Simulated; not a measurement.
# BeSi: one candidate structure, part 3 of 3

Where does BeSi go from the start given, litharge type (P4/nmm, No. 129)?

DFT PBE, scalar-relativistic, plane waves, PAW.

## Step 5: The relaxation

input.yaml reads:

```yaml
crystal:
  lattice:
    - [3.5613189861, 0.0, 0.0]
    - [0.0, 3.5613189861, 0.0]
    - [0.0, 0.0, 3.5257659391]
  atoms:
    - { symbol: Be, position: [0.0, 0.5, 0.4917911093] }
    - { symbol: Be, position: [0.5, 0.0, 0.5082088907] }
    - { symbol: Si, position: [0.0, 0.0, 0.0] }
    - { symbol: Si, position: [0.5, 0.5, 0.0] }
basis:
  ecutwfc: 420
kpoints:
  mp_grid: { grid: [14, 14, 14] }
hamiltonian:
  xc: pbe
scf:
  occupations: { method: gaussian, width: 0.1 }
output:
  forces: true
  stress: true
  eigenvalues: true
relax:
  adjacent_minimum: "off"
  f_tol: 0.01
  max_steps: 80
  cell: { stress_tol: 0.05 }
```

Started as:

```sh
dft run input.yaml --threads 1 --pin off --max-ram 2560MiB --backend cpu --events-out ev --progress --plain --runs-dir out
```

Log:

```text
Warning: RAYON_NUM_THREADS=1 ignored (pool sized by the plan → 1); use --threads N
Engine: dft, x86_64-unknown-linux-gnu
Pseudopotentials: kind: paw
Pseudopotential: Be, paw, valence charge 2, recommended cutoff 420 eV (normal), Be.paw
Pseudopotential: Si, paw, valence charge 4, recommended cutoff 420 eV (normal), Si.paw
Functional definition: PBE
  parameter kappa = 0.804
  parameter beta = 0.06672455060314922
  exchange = pbe_x(kappa = kappa, mu = beta*pi^2/3)
  correlation = pbe_c(beta = beta)
Crystal: 4 atoms, lattice volume = 44.717 Å³
Basis set: ecut = 420 eV, 879 PW (Γ), exchange–correlation on 48×48×48 points (8 copies of the dense FFT grid, shifted against one another)
Bands: 10, of which v1, the nominal top of the filled ones, is band 6 counted from 1 (5 counted from 0)
Symmetry: 16 space group operations
Space group: P4/nmm (ITA 129), of the structure as read, at distance tolerance 3.5e-5 Å
k-points: 288 of 2744
Non-local potential: Be, projectors of the file, l = 0: 2, l = 1: 2, l = 2: 1
Non-local potential: Si, projectors of the file, l = 0: 2, l = 1: 2, l = 2: 2
PAW form: soft (Blöchl's): semilocal exchange-correlation on the pseudo side does not see the compensation charge
PAW one-centre angular grid: Be, 110 points (default); XC on 64 Gauss nodes
PAW one-centre angular grid: Si, 110 points (default); XC on 64 Gauss nodes
Initial density: superposition of atomic densities (neutral atoms: chi_scale 0, normalization atom), corrected by the library's trained network
Initial wavefunctions: pseudopotential atomic-orbital guess
Functional: x = pbe(κ = 0.804, μ = 0.2195149727645171), c = pbe(β = 0.06672455060314922)
SCF iter   1: F=—  HF=-1455.570173 eV  |F-HF|=—  |Δ(HF+E_count)|=         —  Δρ=4.74e-3  dr2=1.89e-2  ethr=1.77e-3  ⟨swp⟩=5.1  Hψ=20628  notcnv=0
preconditioner: auto → none  [metal: Δε(μ)=0.008 eV  Ē_g=8.767 eV  σ=0.100 eV  W_gap=0.05  n_scr=6 (ndim 8)  ℏωp=19.2 eV  f_vac=0.000  D(μ)=1.26/eV (n_scr^D=6)  sad-step TF]
SCF iter   2: F=—  HF=-1455.565634 eV  |F-HF|=—  |Δ(HF+E_count)|=   4.54e-3  Δρ=2.59e-3  dr2=5.43e-3  ethr=1.58e-4  ⟨swp⟩=1.0  Hψ=5186  notcnv=0
SCF iter   3: F=—  HF=-1455.563978 eV  |F-HF|=—  |Δ(HF+E_count)|=   1.66e-3  Δρ=1.43e-4  dr2=7.68e-6  ethr=4.53e-5  ⟨swp⟩=2.5  Hψ=4528  notcnv=0
SCF iter   4: F=—  HF=-1455.564162 eV  |F-HF|=—  |Δ(HF+E_count)|=   1.84e-4  Δρ=3.91e-5  dr2=1.48e-6  ethr=6.40e-8  ⟨swp⟩=2.0  Hψ=4614  notcnv=0
iter 5 did not close the SCF: its close was put off for the readings that it lacked (scf_convergence_deferred on its scf_iter line)
SCF iter   5: F=-1455.564161 eV  HF=-1455.564161 eV  |F-HF|=1.03e-8  |Δ(HF+E_count)|=   5.54e-7  Δρ=5.58e-6  dr2=1.63e-8  ethr=1.23e-8  ⟨swp⟩=2.3  Hψ=4310  notcnv=0
SCF iter   6: F=-1455.564161 eV  HF=-1455.564161 eV  |F-HF|=3.75e-11  |Δ(HF+E_count)|=   5.84e-9  Δρ=6.83e-7  dr2=1.03e-10  ethr=1.36e-10  ⟨swp⟩=2.1  Hψ=10074  notcnv=0
SCF 1 converged in 6 iterations: F = -1455.564161 eV  dr2 = 1.03e-10
relax step   1: F+E_penalty+E_count = -1455.56416103 eV  Δ(F+E_penalty+E_count) = +0.000e0 eV  max|allowed force component| = 3.513e-2 eV/Å  Δτ_max = 0.0000 Å  P = -0.456 GPa  Ω = 44.717 Å³  (6 SCF iters, dr2 threshold 1.00e-7 eV, accepted)
Crystal: 4 atoms, lattice volume = 44.404 Å³
Basis set: ecut = 420 eV, 871 PW (Γ), exchange–correlation on 48×48×48 points (8 copies of the dense FFT grid, shifted against one another)
Initial density: handed on by an earlier stage of this run
Initial wavefunctions: those handed on with the density
iter 1 solved again at ethr=1.12e-5 eV; its pass at ethr=3.10e-3 eV (dr2=1.35e-3 eV) is discarded
SCF iter   1: F=—  HF=-1455.583288 eV  |F-HF|=—  |Δ(HF+E_count)|=         —  Δρ=1.32e-3  dr2=1.40e-3  ethr=1.12e-5  ⟨swp⟩=1.2  Hψ=22355  notcnv=0
preconditioner: auto → none  [metal: Δε(μ)=0.021 eV  Ē_g=8.797 eV  σ=0.100 eV  W_gap=0.12  n_scr=6 (ndim 8)  ℏωp=19.3 eV  f_vac=0.000  D(μ)=1.02/eV (n_scr^D=6)]
SCF iter   2: F=—  HF=-1455.582825 eV  |F-HF|=—  |Δ(HF+E_count)|=   4.64e-4  Δρ=3.45e-4  dr2=4.10e-5  ethr=1.12e-5  ⟨swp⟩=2.1  Hψ=4380  notcnv=0
SCF iter   3: F=—  HF=-1455.583035 eV  |F-HF|=—  |Δ(HF+E_count)|=   2.11e-4  Δρ=1.72e-4  dr2=7.03e-6  ethr=3.42e-7  ⟨swp⟩=2.1  Hψ=4436  notcnv=0
SCF iter   4: F=-1455.583035 eV  HF=-1455.583035 eV  |F-HF|=4.87e-9  |Δ(HF+E_count)|=   1.00e-7  Δρ=4.02e-5  dr2=3.78e-7  ethr=3.33e-9  ⟨swp⟩=3.5  Hψ=12698  notcnv=0
SCF 2 converged in 4 iterations: F = -1455.583035 eV  dr2 = 3.78e-7
relax step   2: F+E_penalty+E_count = -1455.58303537 eV  Δ(F+E_penalty+E_count) = -1.887e-2 eV  max|allowed force component| = 5.080e-2 eV/Å  Δτ_max = 0.0051 Å  P = +0.348 GPa  Ω = 44.404 Å³  energy of the carried Pulay correction = +6.926e-5 eV  (4 SCF iters, dr2 threshold 4.00e-7 eV, accepted)
Crystal: 4 atoms, lattice volume = 44.496 Å³
Basis set: ecut = 420 eV, 875 PW (Γ), exchange–correlation on 48×48×48 points (8 copies of the dense FFT grid, shifted against one another)
iter 1 solved again at ethr=2.42e-6 eV; its pass at ethr=3.10e-3 eV (dr2=2.90e-4 eV) is discarded
SCF iter   1: F=—  HF=-1455.584764 eV  |F-HF|=—  |Δ(HF+E_count)|=         —  Δρ=8.08e-4  dr2=3.37e-4  ethr=2.42e-6  ⟨swp⟩=2.3  Hψ=22083  notcnv=0
preconditioner: auto → none  [metal: Δε(μ)=0.007 eV  Ē_g=8.778 eV  σ=0.100 eV  W_gap=0.04  n_scr=6 (ndim 8)  ℏωp=19.3 eV  f_vac=0.000  D(μ)=1.10/eV (n_scr^D=6)]
SCF iter   2: F=—  HF=-1455.584895 eV  |F-HF|=—  |Δ(HF+E_count)|=   1.31e-4  Δρ=2.98e-4  dr2=3.65e-5  ethr=2.42e-6  ⟨swp⟩=2.1  Hψ=4432  notcnv=0
SCF iter   3: F=—  HF=-1455.584886 eV  |F-HF|=—  |Δ(HF+E_count)|=   9.39e-6  Δρ=5.76e-5  dr2=1.50e-6  ethr=3.04e-7  ⟨swp⟩=2.1  Hψ=4566  notcnv=0
SCF iter   4: F=-1455.584885 eV  HF=-1455.584885 eV  |F-HF|=1.10e-8  |Δ(HF+E_count)|=   3.03e-7  Δρ=1.87e-5  dr2=8.12e-8  ethr=3.33e-9  ⟨swp⟩=5.2  Hψ=15776  notcnv=0
SCF 3 converged in 4 iterations: F = -1455.584885 eV  dr2 = 8.12e-8
relax step   3: F+E_penalty+E_count = -1455.58488537 eV  Δ(F+E_penalty+E_count) = -1.850e-3 eV  max|allowed force component| = 3.648e-2 eV/Å  Δτ_max = 0.0083 Å  P = +0.204 GPa  Ω = 44.496 Å³  energy of the carried Pulay correction = +4.882e-5 eV  (4 SCF iters, dr2 threshold 4.00e-7 eV, accepted)
Crystal: 4 atoms, lattice volume = 44.589 Å³
iter 1 solved again at ethr=5.62e-6 eV; its pass at ethr=3.10e-3 eV (dr2=6.75e-4 eV) is discarded
SCF iter   1: F=—  HF=-1455.585529 eV  |F-HF|=—  |Δ(HF+E_count)|=         —  Δρ=1.16e-3  dr2=7.60e-4  ethr=5.62e-6  ⟨swp⟩=2.4  Hψ=22217  notcnv=0
preconditioner: auto → none  [metal: Δε(μ)=0.011 eV  Ē_g=8.766 eV  σ=0.100 eV  W_gap=0.06  n_scr=6 (ndim 8)  ℏωp=19.3 eV  f_vac=0.000  D(μ)=1.08/eV (n_scr^D=6)]
SCF iter   2: F=—  HF=-1455.585277 eV  |F-HF|=—  |Δ(HF+E_count)|=   2.52e-4  Δρ=3.93e-4  dr2=7.95e-5  ethr=5.62e-6  ⟨swp⟩=1.9  Hψ=4108  notcnv=0
SCF iter   3: F=—  HF=-1455.585490 eV  |F-HF|=—  |Δ(HF+E_count)|=   2.13e-4  Δρ=3.18e-5  dr2=1.87e-7  ethr=6.63e-7  ⟨swp⟩=2.1  Hψ=4381  notcnv=0
SCF iter   4: F=-1455.585490 eV  HF=-1455.585490 eV  |F-HF|=2.15e-8  |Δ(HF+E_count)|=   9.83e-8  Δρ=8.71e-6  dr2=4.03e-8  ethr=1.18e-9  ⟨swp⟩=5.1  Hψ=15489  notcnv=0
SCF 4 converged in 4 iterations: F = -1455.585490 eV  dr2 = 4.03e-8
relax step   4: F+E_penalty+E_count = -1455.58548997 eV  Δ(F+E_penalty+E_count) = -6.046e-4 eV  max|allowed force component| = 1.503e-3 eV/Å  Δτ_max = 0.0149 Å  P = -0.008 GPa  Ω = 44.589 Å³  energy of the carried Pulay correction = +2.822e-5 eV  (4 SCF iters, dr2 threshold 1.42e-7 eV, accepted)
Basis set: ecut = 420 eV, 875 PW (Γ), exchange–correlation on 50×50×48 points (8 copies of the dense FFT grid, shifted against one another)
Initial wavefunctions: pseudopotential atomic-orbital guess (no wavefunctions were taken with the density)
iter 1 solved again at ethr=1.64e-8 eV; its pass at ethr=3.10e-3 eV (dr2=1.97e-6 eV) is discarded
SCF iter   1: F=—  HF=-1455.585469 eV  |F-HF|=—  |Δ(HF+E_count)|=         —  Δρ=2.10e-5  dr2=5.02e-8  ethr=1.64e-8  ⟨swp⟩=3.1  Hψ=29474  notcnv=0
SCF iter   2: F=—  HF=-1455.585461 eV  |F-HF|=—  |Δ(HF+E_count)|=   7.96e-6  Δρ=1.03e-5  dr2=5.43e-9  ethr=4.18e-10  ⟨swp⟩=2.0  Hψ=4595  notcnv=0
SCF iter   3: F=—  HF=-1455.585461 eV  |F-HF|=—  |Δ(HF+E_count)|=   3.60e-8  Δρ=4.02e-6  dr2=8.74e-10  ethr=4.53e-11  ⟨swp⟩=2.0  Hψ=4631  notcnv=0
SCF iter   4: F=-1455.585461 eV  HF=-1455.585461 eV  |F-HF|=1.14e-12  |Δ(HF+E_count)|=   6.40e-9  Δρ=1.06e-7  dr2=2.61e-12  ethr=1.00e-12  ⟨swp⟩=2.9  Hψ=11344  notcnv=0
SCF 5 converged in 4 iterations: F = -1455.585461 eV  dr2 = 2.61e-12
relax step   5: F+E_penalty+E_count = -1455.58546141 eV  Δ(F+E_penalty+E_count) = +2.856e-5 eV  max|allowed force component| = 1.518e-3 eV/Å  Δτ_max = 0.0000 Å  P = -0.009 GPa  Ω = 44.589 Å³  stress off target by 2.57e-2 GPa  SCF on the basis re-selected at this cell (its energy is not comparable with the rows above)  (4 SCF iters)
basis re-selected at this cell: Δ(F+E_penalty+E_count) = +2.856e-5 eV, ΔP = -0.001 GPa vs the last step (what re-selecting the basis moved, of the pressure what is left beyond the Pulay correction that the steps carried, after the strain that the cell walked since its last selection, with what the two solves' SCF thresholds leave and, on support functions, any second-order correction that the steps lacked; it is no measure of the basis error at this ecutwfc). The dense FFT grid was sized anew with the basis: this SCF ran on 25×25×24 points, the steps before it on 24×24×24, so part of this shift can come from that change (see relax.cell in the input reference). This SCF's stress stands 2.57e-2 GPa from its target on what of the cell is left free (relax.cell.stress_tol is 5.00e-2 GPa) and its largest allowed force component is 1.52e-3 eV/Å (relax.f_tol is 1.00e-2 eV/Å): within both
SCF converged after 4 iterations
Free energy (F): -1455.585461 eV
Harris-Foulkes:  -1455.585461 eV  (|F-HF|=1.14e-12)
Internal energy: -1455.580042 eV  (E = F + TS)
E sigma→0 (E₀):  -1455.582752 eV
Entropy (-TS):   -0.005419 eV (-1.355 meV/atom)
Fermi energy:    10.076905 eV
--- Per-component energies (eV) ---
  E_band       = 52.678038
  E_kinetic    = 124.510616
  E_local      = 7.200836  (includes V_loc(G=0)·N_el)
  E_nonlocal   = 59.111952
  E_hartree    = 3.291687
  E_xc         = -151.648806
  E_vxc        = -137.559097  (∫ρ·V_xc dr)
  E_paw        = -1143.942019  (= ΣΔE_a)
  E_vpaw       = -7.169654  (= ΣTr[D̂ρ^β])
  E_aug_tail   = 0.000011  (compensation charges beyond the density's cutoff)
  E_ewald      = -354.104319
  E_smearing   = -0.005419  (= −TS)
  E_closure    = 0.000000  (closes the sum)
  Σ components = -1455.585461   (vs F -1455.585461, Δ=0.00e0)
--- Forces (eV/Å), atoms counted from 1 ---
  atom   1  Be     0.00000000     0.00000000     0.00151831
  atom   2  Be     0.00000000     0.00000000    -0.00151831
  atom   3  Si     0.00000000     0.00000000     0.00000000
  atom   4  Si     0.00000000     0.00000000    -0.00000000
  max |Σ_I F_I| component: 0.00e0 eV/Å
--- Stress (GPa, compression-positive) ---
       -0.000270       0.000000       0.000000
        0.000000      -0.000270       0.000000
        0.000000       0.000000      -0.025651
  P = ⅓ Tr σ = -0.0087 GPa (-0.087 kbar)
--- Band table (eV; the first three rows and the last of 288) ---
  k-point 0: bands = ["-3.8814", "5.3935", "5.3935", "6.3657", "7.0402", "9.2989", "10.0434", "15.2366", "15.2366", "15.8795"]
  k-point 1: bands = ["-3.8323", "5.4521", "5.4521", "5.8423", "7.0995", "9.3029", "10.6823", "15.2932", "15.2932", "15.5551"]
  k-point 2: bands = ["-3.6869", "4.7970", "5.6271", "5.6271", "7.2768", "9.3142", "12.0740", "14.1792", "14.1792", "14.7652"]
  k-point 287: bands = ["3.1231", "3.1231", "3.1476", "3.1476", "4.3460", "4.3460", "7.4625", "7.4625", "21.3856", "21.3856"]
--- Relaxed structure (4 steps of the walk, 4 accepted, 1 SCFs on fresh bases) ---
  F+E_penalty+E_count = -1455.58546141 eV   max|allowed force component| = 1.518e-3 eV/Å   (the final SCF, on the basis selected at the relaxed cell)
  cell:  # Å, volume = 44.5893 Å³
    - [3.603287097385275, 3.381668250231971e-34, 0.0]
    - [3.381668250231971e-34, 3.603287097385275, 0.0]
    - [0.0, 0.0, 3.434258561796349]
  atoms:
    - { symbol: Be, position: [2.9574518386239094e-36, 0.5, 0.4998173007615363] }
    - { symbol: Be, position: [0.5, 0.0, 0.5001826992384636] }
    - { symbol: Si, position: [-3.8024380782307455e-36, -8.449862396068324e-37, 0.0] }
    - { symbol: Si, position: [0.5, 0.5, 0.0] }
```

Wall time 36 s (1 thread of Intel Xeon Platinum 8488C (Sapphire Rapids), shared host); peak memory 0.47 GiB.

The steps of the relaxation:

```
step  energy from step 1 (eV/cell)  largest force component (eV/Å)  pressure (GPa)  volume (Å³)
   1                        0.0000                          0.0351           -0.46        44.72
   2                       -0.0189                          0.0508            0.35        44.40
   3                       -0.0207                          0.0365            0.20        44.50
   4                       -0.0213                          0.0015           -0.01        44.59
   5                       -0.0213                          0.0015           -0.01        44.59
```

Step 1 is the start. Step 5 repeats the geometry before it on a plane-wave basis chosen anew for that cell, so its energy need not be comparable with the rows above.

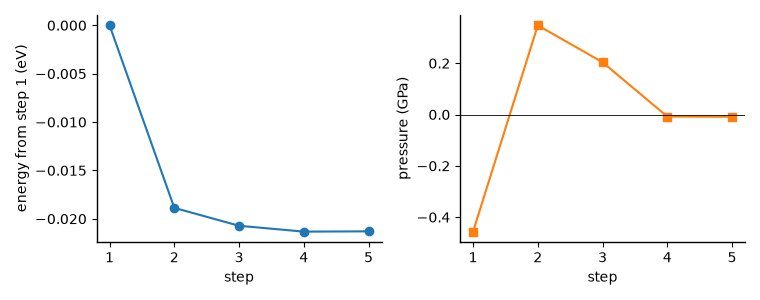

Energy and pressure along the relaxation.

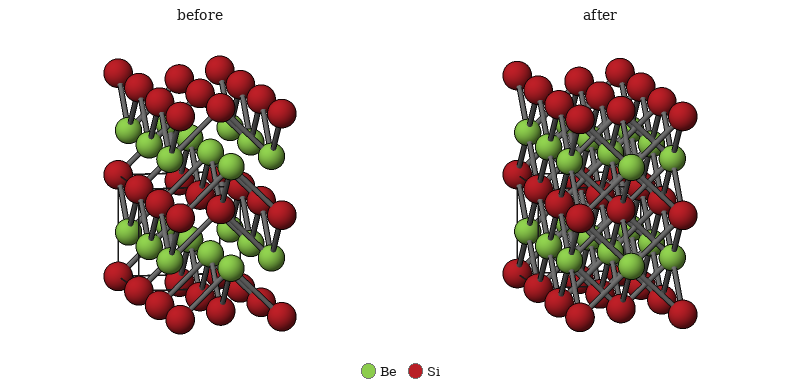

The structure before (left) and after (right) the relaxation, drawn at the same scale.

|  | before | after | change |
| --- | --- | --- | --- |
| a (Å) | 3.561 | 3.603 | +1.2 % |
| b (Å) | 3.561 | 3.603 | +1.2 % |
| c (Å) | 3.526 | 3.434 | -2.6 % |
| volume (Å³/atom) | 11.18 | 11.15 | -0.3 % |
| shortest distance (Å) | 2.485 | 2.488 | +0.1 % |
| space group (0.01 Å) | P4/nmm | P4/mmm | changed |

The run keeps the 16 symmetry operations of the start, so it could not have lowered the symmetry.

## Step 6: Results

This closing draws on all 3 parts. Changes of volume or cell count from the first structure of part 1.

Formation energies count from the elements, computed with the same settings in runs not shown here.

| quantity | value |
| --- | --- |
| cell (conventional) | a = 2.548 Å, b = 2.548 Å, c = 3.434 Å, α = 90.00°, β = 90.00°, γ = 90.00° |
| space group | P4/mmm (No. 123) |
| volume | 11.15 Å³/atom |
| gap on the mesh | none (metal) |
| formation energy from the elements | +0.391 eV/atom |

What this shows: The structure ended in another space group than at the start: P4/nmm to P4/mmm. The formation energy of +0.39 eV/atom is positive, so the elements lie lower than this structure; another structure of the compound can lie lower.
